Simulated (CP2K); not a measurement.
**GeS (SMILES [S+]#[Ge-]) at GFN2-xTB**

Aim: the energy change on altering one bond length of GeS at GFN2-xTB, from 2 runs. 

Program for the calculation: CP2K 2026.2.

2 further runs of the same task are left out: 1 that didn't finish, 1 set aside as unsound or not needed.

## Step 1: Starting point

GeS has 2 atoms, charge 0, and is taken as a singlet. SMILES: `[S+]#[Ge-]`. Geometry: the measured bond length.

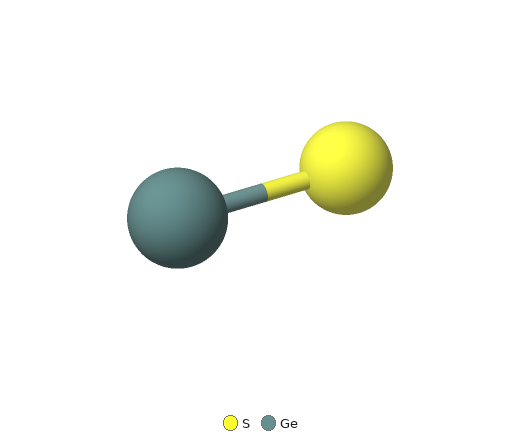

The structure, seen from a chosen angle (sulfur yellow, germanium teal).

## Step 2: Energy and gradient at GFN2-xTB

Contents of molecule.xyz:

```xyz
2

S      0.000000     0.000000     0.000000
Ge     0.000000     0.000000     2.012086
```

Contents of job.inp:

```
&FORCE_EVAL
 METHOD QUICKSTEP
 &DFT
  CHARGE 0
  MULTIPLICITY 1
  &QS
   METHOD XTB
   EPS_DEFAULT 1.0E-10
   &XTB
    GFN_TYPE TBLITE
    &TBLITE
     METHOD GFN2
    &END TBLITE
    CHECK_ATOMIC_CHARGES F
   &END XTB
  &END QS
  &POISSON
   PERIODIC NONE
   POISSON_SOLVER ANALYTIC
  &END POISSON
  # self-consistent field
  &SCF
   SCF_GUESS ATOMIC
   EPS_SCF 1.0E-06
   MAX_SCF 150
   ADDED_MOS 8
   &DIAGONALIZATION
    ALGORITHM STANDARD
   &END DIAGONALIZATION
   &MIXING
    METHOD DIRECT_P_MIXING
    ALPHA 0.4
   &END MIXING
   &SMEAR ON
    METHOD FERMI_DIRAC
    ELECTRONIC_TEMPERATURE [K] 300
   &END SMEAR
  &END SCF
  &PRINT
   &MOMENTS
    PERIODIC F
    REFERENCE COM
    MAX_MOMENT 1
   &END MOMENTS
   &MO ON
    ENERGIES T
    OCCUPATION_NUMBERS T
    NDIGITS 6
    &EACH
     QS_SCF 0
    &END EACH
    ADD_LAST NUMERIC
   &END MO
   &HIRSHFELD OFF
   &END HIRSHFELD
  &END PRINT
 &END DFT
 # atoms, cell and kinds
 &SUBSYS
  # box in angstrom
  &CELL
   ABC [angstrom] 10 10 12
   PERIODIC NONE
  &END CELL
  &TOPOLOGY
   COORD_FILE_NAME molecule.xyz
   COORD_FILE_FORMAT XYZ
   &CENTER_COORDINATES
   &END CENTER_COORDINATES
  &END TOPOLOGY
 &END SUBSYS
 # extra output
 &PRINT
  &FORCES ON
  &END FORCES
 &END PRINT
&END FORCE_EVAL

&GLOBAL
 PROJECT job
 RUN_TYPE ENERGY_FORCE
 PRINT_LEVEL MEDIUM
&END GLOBAL
```

The run is started by

```bash
$ OMP_NUM_THREADS=1 cp2k.psmp -i job.inp > job.out 2>&1
```

Standard output:

```text
CP2K| version string:                                       CP2K version 2026.2
[...]
 GLOBAL| Method name                                                        CP2K
[...]
 GLOBAL| Run type                                                   ENERGY_FORCE
[...]
                             - Atoms:                                          2
[...]
                             - Spherical basis functions:                     18
[...]
 Number of electrons:                                                         10
[...]
  *** SCF run converged in    18 steps ***
[...]
  Fermi energy:                                                -0.30950121541111
[...]
 TB_DIPOLE| Moment [Debye]         -0.00000000      -0.00000000       2.89971505
 TB_DIPOLE| Derivative [a.u.]       0.00000000       0.00000000       0.00000000
[...]
 ENERGY| Total FORCE_EVAL ( QS ) energy [hartree]             -5.228256472188083
 FORCES| Atomic forces [hartree/bohr]
 FORCES|   Atom     x               y               z               |f|
 FORCES|      1  1.08640250E-17  1.00832483E-17 -1.44081026E-02   1.44081026E-02
 FORCES|      2 -1.08640250E-17 -1.00832483E-17  1.44081026E-02   1.44081026E-02
 FORCES| Sum     0.00000000E+00  0.00000000E+00  0.00000000E+00
 FORCES| Total atomic force                                       0.00000000E+00
[...]
```

Run time: 0.28 s. Hardware: 1 thread of Arm Neoverse V1, shared host.

## Step 3: The distorted shape at the same level

Contents of molecule.xyz:

```xyz
2

S      0.000000     0.000000    -0.704214
Ge     0.000000     0.000000     2.012086
```

Contents of molecule.inp:

```
&GLOBAL
  PROJECT molecule
  RUN_TYPE ENERGY_FORCE
  PRINT_LEVEL MEDIUM
&END GLOBAL

&FORCE_EVAL
  METHOD QUICKSTEP
  &DFT
    &QS
      METHOD XTB
      EPS_DEFAULT 1.0E-10
      &XTB
        GFN_TYPE TBLITE
        &TBLITE
          METHOD GFN2
        &END TBLITE
        CHECK_ATOMIC_CHARGES F
      &END XTB
    &END QS
    &POISSON
      PERIODIC NONE
      POISSON_SOLVER ANALYTIC
    &END POISSON
    &SCF
      SCF_GUESS ATOMIC
      EPS_SCF 1.0E-06
      MAX_SCF 150
      ADDED_MOS 8
      &DIAGONALIZATION
        ALGORITHM STANDARD
      &END DIAGONALIZATION
      &MIXING
        METHOD DIRECT_P_MIXING
        ALPHA 0.4
      &END MIXING
      &SMEAR ON
        METHOD FERMI_DIRAC
        ELECTRONIC_TEMPERATURE [K] 300
      &END SMEAR
    &END SCF
    &PRINT
      &MOMENTS
        PERIODIC F
        REFERENCE COM
        MAX_MOMENT 1
      &END MOMENTS
      &MO ON
        ENERGIES T
        OCCUPATION_NUMBERS T
        NDIGITS 6
        &EACH
          QS_SCF 0
        &END EACH
        ADD_LAST NUMERIC
      &END MO
      &HIRSHFELD OFF
      &END HIRSHFELD
    &END PRINT
  &END DFT
  &SUBSYS
    &CELL
      ABC 10 10 12.7
      PERIODIC NONE
    &END CELL
    &TOPOLOGY
      COORD_FILE_NAME molecule.xyz
      COORD_FILE_FORMAT XYZ
      &CENTER_COORDINATES
      &END CENTER_COORDINATES
    &END TOPOLOGY
  &END SUBSYS
  &PRINT
    &FORCES ON
    &END FORCES
  &END PRINT
&END FORCE_EVAL
```

The run is started by

```bash
$ OMP_NUM_THREADS=1 cp2k.psmp molecule.inp > molecule.out
```

Standard output:

```text
CP2K| version string:                                       CP2K version 2026.2
[...]
 GLOBAL| Method name                                                        CP2K
[...]
 GLOBAL| Run type                                                   ENERGY_FORCE
[...]
                             - Atoms:                                          2
[...]
                             - Spherical basis functions:                     18
[...]
 Number of electrons:                                                         10
[...]
  *** SCF run converged in    24 steps ***
[...]
  Fermi energy:                                                -0.33684863626937
[...]
 TB_DIPOLE| Moment [Debye]          0.00000000       0.00000000       4.76746789
 TB_DIPOLE| Derivative [a.u.]       0.00000000       0.00000000       0.00000000
[...]
 ENERGY| Total FORCE_EVAL ( QS ) energy [hartree]             -5.131510567964827
 FORCES| Atomic forces [hartree/bohr]
 FORCES|   Atom     x               y               z               |f|
 FORCES|      1  2.35891928E-17 -2.07608684E-17  9.11269821E-02   9.11269821E-02
 FORCES|      2 -2.35891928E-17  2.07608684E-17 -9.11269821E-02   9.11269821E-02
 FORCES| Sum     0.00000000E+00  0.00000000E+00  0.00000000E+00
 FORCES| Total atomic force                                       0.00000000E+00
[...]
```

Wall time 0.3 s (1 thread of Arm Neoverse V1, shared host).

## Step 4: What came out

At GFN2-xTB:

| quantity | value |
| --- | --- |
| first shape: total energy | -5.22826 Eh |
| first shape: dipole moment (from atomic charges alone) | 2.90 D |
| first shape: HOMO energy | -10.69 eV |
| first shape: LUMO energy | -7.49 eV |
| first shape: HOMO–LUMO gap | 3.20 eV |
| first shape: largest force on an atom | 0.741 eV/Å |
| distorted shape: total energy | -5.13151 Eh |
| distorted shape: dipole moment (from atomic charges alone) | 4.77 D |
| distorted shape: HOMO energy | -9.61 eV |
| distorted shape: LUMO energy | -8.73 eV |
| distorted shape: HOMO–LUMO gap | 0.88 eV |
| distorted shape: largest force on an atom | 4.686 eV/Å |
| energy change with the S1–Ge2 bond stretched from 2.012 to 2.716 Å | 2.633 eV |

**Reading.** With the S1–Ge2 bond stretched from 2.012 to 2.716 Å the energy rises by 2.63 eV (61 kcal/mol). The first shape isn't relaxed at this level, so the change isn't measured from a minimum. The largest force (first shape) is 0.74 eV/Å: the shape isn't a stationary point for this species at this level. The dipole (first shape) comes from point charges on the atoms alone, without atomic dipoles, so it is partial. The dipole (distorted shape) comes from point charges on the atoms alone, without atomic dipoles, so it is partial.
